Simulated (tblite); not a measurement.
# GFN2-xTB run of CH7BN2O (SMILES NB(N)CO)

Aim: the vertical singlet–triplet gap of CH7BN2O at GFN2-xTB, from 2 runs. 

The calculation is run with tblite 0.8.0.

30 further runs of the same task are left out: 30 set aside as unsound or not needed.

## 1. The system as given

CH7BN2O: 12 atoms, total charge 0, spin state singlet. As SMILES, `NB(N)CO`. The shape is that of a PBE0-D4/def2-TZVP optimisation. This is one conformer, not always the lowest.

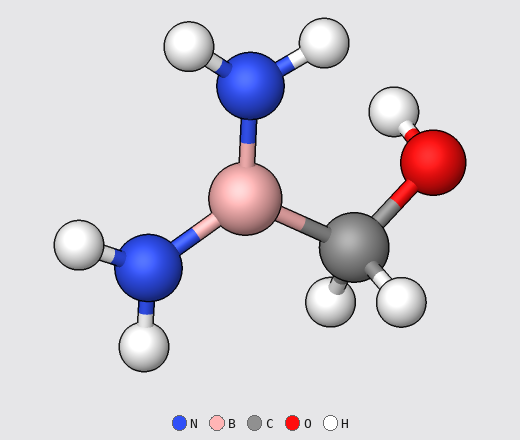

The structure, seen from a chosen angle (nitrogen blue, boron pink, carbon grey, oxygen red, hydrogen white).

## 2. Energy and gradient at GFN2-xTB

File run.py:

```python
"""GFN2-xTB energy and gradient with ASE"""
import json
import numpy as np
from ase import Atoms
from ase.units import Bohr
from tblite.ase import TBLite
from ase.units import Debye

molecule = Atoms(["N", "B", "N", "C", "O", "H", "H", "H", "H", "H", "H", "H"], positions=Bohr * np.array([
    [-1.682990, 1.781445, 1.438271],
    [-0.034582, -0.200122, 0.765528],
    [0.486982, -2.258223, 2.384645],
    [1.257991, -0.069731, -1.945473],
    [0.100911, 1.680911, -3.641313],
    [-2.556044, 1.953032, 3.113702],
    [-1.837570, 3.303241, 0.312561],
    [-0.156469, -2.406377, 4.163823],
    [1.596630, -3.704052, 1.861758],
    [3.212345, 0.580524, -1.732501],
    [1.392917, -1.951520, -2.822684],
    [-1.634235, 1.186559, -3.834254],
]))
start = molecule.get_positions()

molecule.calc = TBLite(
    method="GFN2-xTB",
    charge=0,
    multiplicity=1,
    accuracy=0.1,
    spin_polarization=1.0,
    verbosity=0,
)
print(f"Energy: {molecule.get_potential_energy():.6f} eV")
print(f"Dipole: {np.linalg.norm(molecule.get_dipole_moment()) / Debye:.4f} D")
print("Charges:", np.round(molecule.get_charges(), 4))
print("Forces (eV/angstrom):")
for a, F in zip(molecule, molecule.get_forces()):
    print(f"{a.symbol:<2} {F[0]:11.6f} {F[1]:11.6f} {F[2]:11.6f}")
json.dump(dict(energy=molecule.get_potential_energy(), forces=molecule.get_forces().tolist(), dipole=molecule.get_dipole_moment().tolist(), charges=molecule.get_charges().tolist(),
               symbols=molecule.get_chemical_symbols(), start=start.tolist(), final=molecule.positions.tolist()), open("results.json", "w"))
```

Launch:

```bash
python run.py
```

The program printed:

```text
Energy: -459.357852 eV
Dipole: 2.9852 D
Charges: [-0.3549  0.2691 -0.3624 -0.0114 -0.4589  0.1434  0.1646  0.149   0.1483
  0.0354  0.0027  0.2752]
Forces (eV/angstrom):
N     0.256865   -0.354571   -0.041541
B    -0.270066   -0.012231    0.537817
N    -0.121753    0.320224   -0.234003
C     0.242717   -0.071066   -0.004756
O     0.132105   -0.039390   -0.100847
H     0.016625    0.027299   -0.012438
H    -0.048813   -0.001934    0.048860
H    -0.027361    0.005959   -0.029489
H     0.001471    0.023939    0.035685
H    -0.034695    0.071338   -0.094023
H    -0.068169    0.043720   -0.130549
H    -0.078926   -0.013286    0.025283
```

It took 0.49 s on 1 thread of Intel Xeon at 2.50GHz (Skylake/Cascade Lake), shared host.

## 3. The triplet

File run.py:

```python
# GFN2-xTB energy and gradient
import json
import numpy as np
from tblite.interface import Calculator

symbols = ["N", "B", "N", "C", "O", "H", "H", "H", "H", "H", "H", "H"]
numbers = np.array([7, 5, 7, 6, 8, 1, 1, 1, 1, 1, 1, 1])
positions = np.array([  # bohr
    [-1.682990, 1.781445, 1.438271],
    [-0.034582, -0.200122, 0.765528],
    [0.486982, -2.258223, 2.384645],
    [1.257991, -0.069731, -1.945473],
    [0.100911, 1.680911, -3.641313],
    [-2.556044, 1.953032, 3.113702],
    [-1.837570, 3.303241, 0.312561],
    [-0.156469, -2.406377, 4.163823],
    [1.596630, -3.704052, 1.861758],
    [3.212345, 0.580524, -1.732501],
    [1.392917, -1.951520, -2.822684],
    [-1.634235, 1.186559, -3.834254],
])

calc = Calculator("GFN2-xTB", numbers, positions, charge=0, uhf=2)
calc.set("verbosity", 0)
calc.set("accuracy", 0.1)
calc.add("spin-polarization", 1.0)
res = calc.singlepoint()

print(f"Energy: {res.get('energy'):.8f} Eh")
eps = np.atleast_2d(res.get("orbital-energies")) * 27.211386
occ = np.atleast_2d(res.get("orbital-occupations"))
filled = occ.sum(axis=0) if eps.shape[0] == 1 else occ[0]
homo = np.nonzero(filled > 0.5)[0].max()
print(f"HOMO {eps[0, homo]:.4f} eV")
if homo + 1 < eps.shape[1]:
    print(f"LUMO {eps[0, homo + 1]:.4f} eV, gap {eps[0, homo + 1] - eps[0, homo]:.4f} eV")
mu = res.get("dipole") * 2.541746
print(f"|mu|: {np.linalg.norm(mu):.4f} D, components " + " ".join(f"{c:.4f}" for c in mu))
q = res.get("charges")
g = res.get("gradient")
print("atom     charge      dE/dx        dE/dy        dE/dz   (Eh/bohr)")
for i, s in enumerate(symbols):
    print(f"{s:<2}{i + 1:<3} {q[i]:9.4f} {g[i, 0]:12.7f} {g[i, 1]:12.7f} {g[i, 2]:12.7f}")
print(f"gradient norm {np.linalg.norm(g):.6f} Eh/bohr")
out = {k: np.asarray(res.get(k)).tolist() for k in ("energy", "gradient", "charges", "dipole", "orbital-energies", "orbital-occupations")}
out.update(symbols=symbols, positions=(positions * 0.529177210903).tolist())
json.dump(out, open("results.json", "w"))
```

Launch:

```bash
python run.py
```

The program printed:

```text
Energy: -16.63138674 Eh
HOMO -2.6352 eV
LUMO 1.0208 eV, gap 3.6560 eV
|mu|: 2.3341 D, components -1.3794 -1.1043 1.5251
atom     charge      dE/dx        dE/dy        dE/dz   (Eh/bohr)
N 1     -0.2977    0.0592673   -0.0669486   -0.0221078
B 2      0.0763   -0.0184190    0.0045661    0.0588695
N 3     -0.3016   -0.0156522    0.0700093   -0.0520360
C 4      0.0370   -0.0121093   -0.0076031    0.0165848
O 5     -0.4178   -0.0081369    0.0053319   -0.0089502
H 6      0.1400   -0.0013163    0.0002338    0.0003484
H 7      0.1515   -0.0018043   -0.0024343   -0.0031488
H 8      0.1460   -0.0022156   -0.0026693    0.0002706
H 9      0.1404    0.0008217    0.0000567   -0.0004782
H 10     0.0232   -0.0075100   -0.0073590    0.0099748
H 11     0.0117    0.0027225    0.0045729   -0.0005082
H 12     0.2908    0.0043521    0.0022437    0.0011811
gradient norm 0.145312 Eh/bohr
```

Wall time 0.37 s (1 thread of Intel Xeon at 2.50GHz (Skylake/Cascade Lake), shared host).

## 4. Outcome

At GFN2-xTB:

| quantity | value |
| --- | --- |
| singlet: total energy | -16.88109 Eh |
| singlet: dipole moment | 2.99 D |
| singlet: largest force on an atom | 0.602 eV/Å |
| triplet: total energy | -16.63139 Eh |
| triplet: dipole moment | 2.33 D |
| triplet: HOMO energy (as the program lists it) | -2.64 eV |
| triplet: LUMO energy (as the program lists it) | 1.02 eV |
| triplet: largest force on an atom | 4.736 eV/Å |
| vertical energy of the triplet above the singlet | 6.795 eV |

In words: At this shape the triplet lies 6.79 eV (656 kJ/mol) above the singlet. The largest force (singlet) is 0.60 eV/Å: the shape isn't a stationary point for this species at this level. Mulliken charges (singlet) run from -0.46 on O5 to +0.28 on H12.
